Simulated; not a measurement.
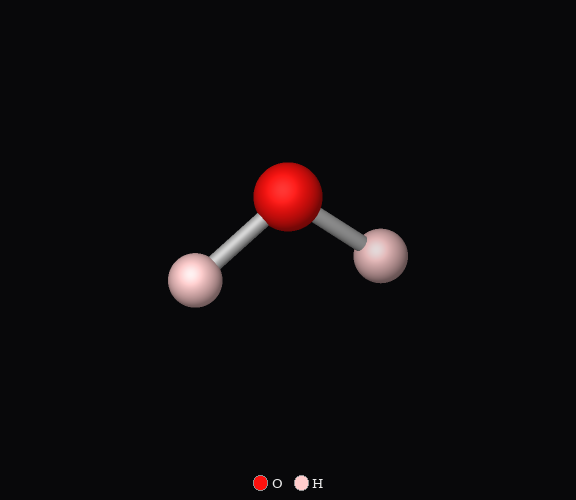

Computed geometry: PBE0-D4/def2-TZVP optimisation. Method: RKS PBE0-D4/def2-TZVP.

Computed properties:

The species is H₂O.
- dipole moment: 2.07 D
- harmonic zero-point energy: 56.4 kJ/mol

Time and hardware: a run of the PBE0-D4/def2-TZVP vibrational analysis behind this (3 atoms in its input) needed 0.71 s (wall time) on 4 threads of Arm Neoverse V1. The host was shared, and the program was a development build.
